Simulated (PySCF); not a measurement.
# isopropenyl methyl ketone (C₅H₈O): runs on many settings, part 2 of 2

PySCF 2.14.0. Atoms count from 0.

**5. Spin-spin couplings: OLYP/3-21G in chloroform**

What the job is given:

```
{"job": {"kind": "j", "xc": "OLYP", "basis": "3-21G", "solvent": "chloroform", "grid": 3, "scf": {"aux": "def2-universal-jkfit"}}, "charge": 0, "multiplicity": 1}
C     -1.633386    -1.178909    -0.106291
C     -0.627715    -0.306041    -0.090639
C     -0.791370     1.114162    -0.535325
C      0.703255    -0.775668     0.391583
C      1.812105     0.246386     0.428323
O      0.886485    -1.920573     0.740165
H     -2.622785    -0.913922    -0.438713
H     -1.477079    -2.192958     0.221598
H     -0.555180     1.803186     0.273548
H     -1.816170     1.292275    -0.850873
H     -0.130017     1.337121    -1.370955
H      2.722934    -0.224401     0.789725
H      1.985413     0.652985    -0.565169
H      1.542832     1.065884     1.090857
```

With the program's defaults for keys left out, this is: OLYP/3-21G indirect spin-spin coupling, non-relativistic, IEF-PCM chloroform.

What it wrote:

```text
final grid: 163136 points
cycle   1  E = -268.8097447685  dE =  4.848e-01  |g| = 8.345e-01  |ddm| = 3.711e+00
cycle   2  E = -268.1734175667  dE =  6.363e-01  |g| = 1.886e+00  |ddm| = 3.877e+00
cycle   3  E = -268.9305597775  dE = -7.571e-01  |g| = 3.064e-01  |ddm| = 3.240e+00
cycle   4  E = -268.9533891231  dE = -2.283e-02  |g| = 6.695e-02  |ddm| = 4.533e-01
cycle   5  E = -268.9542418658  dE = -8.527e-04  |g| = 2.984e-02  |ddm| = 9.293e-02
cycle   6  E = -268.9544418732  dE = -2.000e-04  |g| = 1.365e-02  |ddm| = 4.920e-02
cycle   7  E = -268.9544938295  dE = -5.196e-05  |g| = 2.538e-03  |ddm| = 1.421e-02
cycle   8  E = -268.9544954989  dE = -1.669e-06  |g| = 1.148e-04  |ddm| = 4.375e-03
cycle   9  E = -268.9544955007  dE = -1.763e-09  |g| = 8.374e-05  |ddm| = 2.393e-04
cycle  10  E = -268.9544955025  dE = -1.767e-09  |g| = 1.197e-05  |ddm| = 1.142e-04
cycle  11  E = -268.9544955025  dE = -4.252e-11  |g| = 2.538e-06  |ddm| = 2.307e-05
converged SCF energy = -268.9544955025

Indirect spin-spin couplings (Hz)
  i      j    bonds     total        FC       PSO       DSO        SD
  0 C    1 C    1     55.181    61.220    -6.250     0.212         -
  0 C    2 C    2     -0.726    -0.433    -0.252    -0.041         -
  0 C    3 C    2     -1.236    -1.711     0.468     0.007         -
  0 C    4 C    3      0.473     0.364     0.192    -0.083         -
  0 C    5 O    3     -2.267    -1.800    -0.468     0.001         -
  0 C    6 H    1    115.202   114.369     0.092     0.741         -
  0 C    7 H    1    114.968   114.106     0.077     0.785         -
  0 C    8 H    3      5.768     6.096     0.050    -0.378         -
  0 C    9 H    3      3.862     4.167    -0.351     0.045         -
  0 C   10 H    3      5.744     6.073     0.048    -0.377         -
  0 C   11 H    4      0.458     0.670     0.151    -0.362         -
  0 C   12 H    4     -0.262    -0.107     0.128    -0.284         -
  0 C   13 H    4     -0.265    -0.112     0.124    -0.276         -
  1 C    2 C    1     31.322    31.885    -0.801     0.238         -
  1 C    3 C    1     35.237    36.342    -1.438     0.333         -
  1 C    4 C    2     10.904    10.925    -0.044     0.023         -
  1 C    5 O    2     -1.437    -1.118    -0.333     0.015         -
  1 C    6 H    2     -3.623    -1.907    -1.330    -0.386         -
  1 C    7 H    2     -5.244    -3.393    -1.525    -0.326         -
  1 C    8 H    2     -6.594    -6.599     0.029    -0.023         -
  1 C    9 H    2     -3.720    -3.425    -0.230    -0.064         -
  1 C   10 H    2     -6.586    -6.592     0.028    -0.023         -
  1 C   11 H    3      2.631     2.863     0.146    -0.378         -
  1 C   12 H    3     -0.390    -0.387    -0.085     0.082         -
  1 C   13 H    3     -0.393    -0.393    -0.081     0.081         -
  2 C    3 C    2      1.647     1.675    -0.059     0.031         -
  2 C    4 C    3     -0.551    -0.569    -0.010     0.029         -
  2 C    5 O    3     -0.101    -0.113    -0.038     0.050         -
  2 C    6 H    3      4.525     4.644    -0.098    -0.020         -
  2 C    7 H    3      7.188     7.575     0.102    -0.488         -
  2 C    8 H    1     98.719    96.848     1.081     0.790         -
  2 C    9 H    1     98.165    96.351     1.050     0.763         -
  2 C   10 H    1     98.760    96.888     1.083     0.789         -
  2 C   11 H    4      0.770     0.933     0.157    -0.320         -
  2 C   12 H    4      0.515     0.394    -0.072     0.193         -
  2 C   13 H    4      0.455     0.345    -0.066     0.176         -
  3 C    4 C    1     31.337    32.378    -1.306     0.264         -
  3 C    5 O    1     25.034    11.376    13.792    -0.134         -
  3 C    6 H    3      6.846     7.065     0.194    -0.413         -
  3 C    7 H    3      4.275     4.365    -0.174     0.083         -
  3 C    8 H    3      1.261     1.293    -0.140     0.108         -
  3 C    9 H    3      5.431     5.636     0.125    -0.330         -
  3 C   10 H    3      1.247     1.271    -0.132     0.107         -
  3 C   11 H    2     -4.960    -4.609    -0.346    -0.005         -
  3 C   12 H    2     -4.292    -4.218    -0.136     0.062         -
  3 C   13 H    2     -4.336    -4.270    -0.133     0.067         -
  4 C    5 O    2     -0.463    -2.073     1.579     0.031         -
  4 C    6 H    4      0.746     0.904     0.176    -0.333         -
  4 C    8 H    4      0.336     0.219    -0.067     0.184         -
  4 C    9 H    4     -0.270    -0.101     0.149    -0.317         -
  4 C   10 H    4      0.328     0.221    -0.063     0.170         -
  4 C   11 H    1    100.352    98.493     1.084     0.776         -
  4 C   12 H    1     96.563    94.602     1.152     0.808         -
  4 C   13 H    1     96.396    94.430     1.158     0.808         -
  5 O    7 H    4      0.161     0.431    -0.096    -0.174         -
  5 O    8 H    4      0.681     0.329     0.180     0.172         -
  5 O   10 H    4      0.657     0.321     0.168     0.168         -
  5 O   11 H    3     -0.484    -1.184     0.706    -0.006         -
  5 O   12 H    3     -1.315    -1.958     0.406     0.237         -
  5 O   13 H    3     -1.325    -1.957     0.398     0.234         -
  6 H    7 H    2     -4.406    -2.611     1.377    -3.172         -
  6 H    8 H    4     -3.059    -2.289     0.377    -1.147         -
  6 H    9 H    4      0.363    -0.435    -0.757     1.555         -
  6 H   10 H    4     -3.065    -2.298     0.376    -1.144         -
  6 H   11 H    5     -0.232     0.611     0.541    -1.384         -
  6 H   12 H    5     -0.631     0.025     0.410    -1.066         -
  6 H   13 H    5     -0.630     0.020     0.402    -1.053         -
  7 H    8 H    4     -3.064    -1.940     0.562    -1.685         -
  7 H    9 H    4     -1.017     0.148     0.477    -1.643         -
  7 H   10 H    4     -3.081    -1.958     0.561    -1.685         -
  7 H   11 H    5     -0.541     0.152     0.428    -1.122         -
  7 H   12 H    5     -0.704     0.026     0.424    -1.154         -
  7 H   13 H    5     -0.684     0.026     0.408    -1.119         -
  8 H    9 H    2    -14.199   -12.898     1.036    -2.338         -
  8 H   10 H    2    -16.680   -15.602     1.133    -2.210         -
  8 H   11 H    5     -0.474     0.128     0.447    -1.049         -
  8 H   12 H    5      0.369     0.176    -0.166     0.359         -
  8 H   13 H    5      1.295    -0.010    -0.941     2.246         -
  9 H   10 H    2    -14.203   -12.903     1.039    -2.338         -
  9 H   11 H    5     -0.495     0.395     0.659    -1.549         -
  9 H   12 H    5     -0.388     0.199     0.457    -1.044         -
  9 H   13 H    5     -0.414     0.168     0.451    -1.033         -
 10 H   11 H    5     -0.493     0.102     0.441    -1.036         -
 10 H   12 H    5      1.279    -0.033    -0.944     2.256         -
 10 H   13 H    5      0.241     0.140    -0.093     0.195         -
 11 H   12 H    2    -13.697   -12.389     1.083    -2.391         -
 11 H   13 H    2    -13.818   -12.516     1.084    -2.386         -
 12 H   13 H    2    -17.125   -16.045     1.133    -2.212         -
```

Wall time 5.2 s (1 thread of Arm Neoverse V2, shared host); peak memory 0.64 GiB.

The basis is not made for couplings: without tight functions at the nuclei these values are rough.

Couplings of 1 Hz or more, nine at most for each number of bonds, with means over like pairs (isotopes 13C, 1H, 17O):

| pair | bonds | J (Hz) | Fermi contact (Hz) | dihedral (°) |
| --- | --- | --- | --- | --- |
| C0–H6 | 1 | 115.2 | 114.4 | – |
| C0–H7 | 1 | 115.0 | 114.1 | – |
| C2–H8 | 1 | 98.5 | 96.7 | – |
| C4–H11 | 1 | 97.8 | 95.8 | – |
| C0–C1 | 1 | 55.2 | 61.2 | – |
| C1–C3 | 1 | 35.2 | 36.3 | – |
| C3–C4 | 1 | 31.3 | 32.4 | – |
| C1–C2 | 1 | 31.3 | 31.9 | – |
| C3–O5 | 1 | 25.0 | 11.4 | – |
| H8–H9 | 2 | -15.0 | -13.8 | – |
| H11–H12 | 2 | -14.9 | -13.7 | – |
| C1–C4 | 2 | 10.9 | 10.9 | – |
| C1–H8 | 2 | -5.6 | -5.5 | – |
| C1–H7 | 2 | -5.2 | -3.4 | – |
| C3–H11 | 2 | -4.5 | -4.4 | – |
| H6–H7 | 2 | -4.4 | -2.6 | – |
| C1–H6 | 2 | -3.6 | -1.9 | – |
| C2–C3 | 2 | 1.6 | 1.7 | – |
| C2–H7 | 3 | 7.2 | 7.6 | -180 |
| C3–H6 | 3 | 6.8 | 7.1 | 180 |
| C0–H8 | 3 | 5.1 | 5.4 | – |
| C2–H6 | 3 | 4.5 | 4.6 | 0 |
| C3–H7 | 3 | 4.3 | 4.4 | 0 |
| C3–H8 | 3 | 2.6 | 2.7 | – |
| C0–O5 | 3 | -2.3 | -1.8 | 1 |
| O5–H11 | 3 | -1.0 | -1.7 | – |
| H7–H8 | 4 | -2.4 | -1.2 | – |
| H6–H8 | 4 | -1.9 | -1.7 | – |

The spin-dipole term was not solved, so all couplings lack that part.

The response was solved for the nuclei of C, H alone, so couplings that need other nuclei can be missing.

Quadrupole couplings from the field gradients of the same density:

| atom | isotope | eQq/h (MHz) | η |
| --- | --- | --- | --- |
| O5 | 17O | 10.3 | 0.33 |

Joined with the shifts from before (PBE0/pcSseg-1, unscaled), the couplings predict the line list below for 400 MHz.

¹H NMR δ 6.68 (dq, J = 4.4, 2.4 Hz, 1H), 5.70 (dq, J = 4.4, 1.9 Hz, 1H), 2.24 (s, 3H), 2.10 (t, J = 2.2 Hz, 3H).

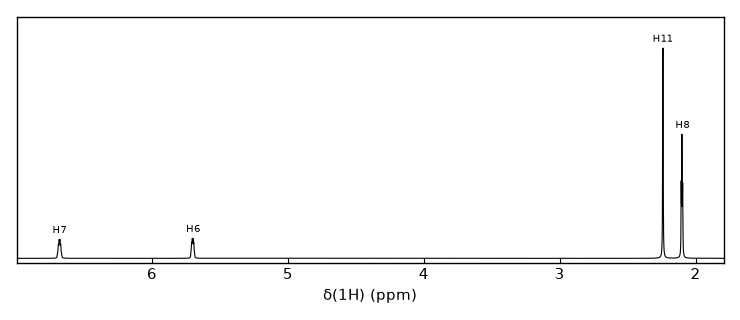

Simulated proton spectrum at 400 MHz, by exact diagonalisation of each spin system; lines 1.2 Hz wide, exchangeable protons uncoupled.

**6. NMR shieldings: B97-2/aug-cc-pVDZ in benzene**

Same as in step 5 but for these lines:

```diff
@@ -1,2 +1,2 @@
-{"job": {"kind": "j", "xc": "OLYP", "basis": "3-21G", "solvent": "chloroform", "grid": 3, "scf": {"aux": "def2-universal-jkfit"}}, "charge": 0, "multiplicity": 1}
+{"job": {"kind": "nmr", "xc": "B97-2", "basis": "aug-cc-pVDZ", "solvent": "benzene", "pop": true, "scf": {"guess": "vsap"}}, "charge": 0, "multiplicity": 1}
 C     -1.633386    -1.178909    -0.106291
```

Method: GIAO B97-2/aug-cc-pVDZ NMR shielding, non-relativistic, IEF-PCM benzene.

What it wrote:

```text
final grid: 110224 points
cycle   1  E = -266.3191096574  dE =  2.978e+00  |g| = 3.391e+00  |ddm| = 1.015e+02
cycle   2  E = -256.4953673182  dE =  9.824e+00  |g| = 6.529e+00  |ddm| = 1.037e+02
cycle   3  E = -269.7116072425  dE = -1.322e+01  |g| = 1.681e+00  |ddm| = 2.459e+01
cycle   4  E = -270.2618210922  dE = -5.502e-01  |g| = 8.965e-01  |ddm| = 8.219e+00
cycle   5  E = -270.4864449907  dE = -2.246e-01  |g| = 1.487e-01  |ddm| = 2.109e+00
cycle   6  E = -270.4900347255  dE = -3.590e-03  |g| = 1.136e-01  |ddm| = 5.550e-01
cycle   7  E = -270.4925677772  dE = -2.533e-03  |g| = 3.188e-02  |ddm| = 2.312e-01
cycle   8  E = -270.4927627705  dE = -1.950e-04  |g| = 7.043e-03  |ddm| = 6.741e-02
cycle   9  E = -270.4927745487  dE = -1.178e-05  |g| = 1.801e-03  |ddm| = 2.319e-02
cycle  10  E = -270.4927753211  dE = -7.724e-07  |g| = 4.789e-04  |ddm| = 7.307e-03
cycle  11  E = -270.4927753730  dE = -5.182e-08  |g| = 1.502e-04  |ddm| = 1.734e-03
cycle  12  E = -270.4927753782  dE = -5.290e-09  |g| = 4.849e-05  |ddm| = 5.167e-04
cycle  13  E = -270.4927753787  dE = -4.817e-10  |g| = 2.117e-05  |ddm| = 2.181e-04
converged SCF energy = -270.4927753787

GIAO shielding tensors (ppm)
atom      isotropic    diamagn.    paramagn.     s11        s22        s33       span
  0 C       72.998     239.957    -166.959    -24.337     68.567    174.765    199.102
  1 C       55.549     167.666    -112.117    -49.579     61.228    154.997    204.576
  2 C      174.950     241.399     -66.449    161.851    171.188    191.811     29.960
  3 C        1.349     224.607    -223.258    -77.153    -30.606    111.807    188.960
  4 C      167.497     227.104     -59.608    152.443    155.457    194.590     42.147
  5 O     -206.114     421.181    -627.295   -697.390   -284.264    363.311   1060.700
  6 H       26.222      39.246     -13.023     23.549     25.829     29.290      5.741
  7 H       25.167      40.974     -15.807     23.348     23.810     28.342      4.994
  8 H       29.655      24.903       4.751     26.125     28.773     34.066      7.940
  9 H       29.699      31.726      -2.027     25.888     29.236     33.972      8.084
 10 H       29.670      25.042       4.628     26.173     28.705     34.133      7.960
 11 H       29.833      26.085       3.748     26.852     28.622     34.025      7.173
 12 H       29.388      25.458       3.930     25.739     30.217     32.210      6.471
 13 H       29.424      25.466       3.958     25.852     30.109     32.313      6.461
```

Run time: 23 s. Hardware: 1 thread of Arm Neoverse V2, shared host; peak memory 0.86 GiB.

Key values: σ C3 1.3, C1 55.5, C0 73.0, C4 167.5, H7 25.17, H6 26.22 ppm.

**7. Side by side: NMR shifts**

Isotropic shieldings (ppm) of some atoms, chosen among heavy atoms and hydrogens apart, with basis size and wall time:

| run | C3 | C1 | C0 | C4 | H7 | H6 | O5 | functions | time |
| --- | --- | --- | --- | --- | --- | --- | --- | --- | --- |
| PBE0/pcSseg-1 | -13.6 | 40.2 | 52.4 | 156.6 | 25.04 | 26.02 | -313.3 | 142 | 14 s |
| B97-2/aug-cc-pVDZ in benzene | 1.3 | 55.5 | 73.0 | 167.5 | 25.17 | 26.22 | -206.1 | 210 | 23 s |

**8. Summary of results**

What follows sums up all 2 parts.

```
                                                              quantity                                            value
                                ¹³C shifts against TMS (PBE0/pcSseg-1)              200.5, 146.7, 134.5, 30.4, 22.8 ppm
¹H shifts against TMS (PBE0/pcSseg-1, means over atoms taken as alike)                       6.68, 5.70, 2.24, 2.10 ppm
                                ¹⁷O shifts against H2O (PBE0/pcSseg-1)                                        649.4 ppm
                                 surface potential, least and greatest                               -1.75 V and 1.06 V
                                       lowest singlet (PBE0/def2-SVPD)                      3.71 eV (334 nm), f = 0.000
                              brightest single state of those computed                      state 2, 5.63 eV, f = 0.196
                                                        lowest triplet                                          3.21 eV
                            largest coupling of the table (OLYP/3-21G)                          ¹J(C,H) C0–H6, 115.2 Hz
                                          range of the shielding of O5                             -313.3 to -206.1 ppm
                                         property runs in this session  5, of which 1 failed and 0 gave unsound results
```

**Reading.** Single values in the summary come from the first run of each kind that ended normally (PBE0/pcSseg-1; PBE0/def2-SVPD; OLYP/3-21G), which need not be the best level. The most deshielded carbon is C3 (ketone carbonyl carbon), at 200.5 ppm: low-lying n→π* states of the double bond to the heteroatom give a large paramagnetic term (-261 ppm). At PBE0/pcSseg-1: The widest tensor belongs to O5: span 1243 ppm, with a paramagnetic part of -714 ppm. By nearest atom (PBE0/pcSseg-1), the HOMO sits on O5 66 %; C1, C4 about 9 % each and the LUMO on C0, C3 about 24 % each; O5 19 %. The first singlet state (HOMO→LUMO 0.98) lies at 3.71 eV and is dark; of the 6 states computed, the strongest absorption comes from state 2 at 5.63 eV. The lowest triplet lies 0.50 eV below the lowest singlet (triplets in Tamm-Dancoff, singlets in full TDDFT). In the run at OLYP/3-21G, the largest coupling of the table is C0–H6, 115.2 Hz, of which the Fermi-contact term gives 114.4 Hz. Couplings across rotatable bonds belong to this one conformer; where others are populated, the observed values are averages. Across the 2 runs the shielding of O5 moves most, between -313.3 (PBE0/pcSseg-1) and -206.1 ppm (B97-2/aug-cc-pVDZ in benzene). Couplings from bases without tight functions are rough.
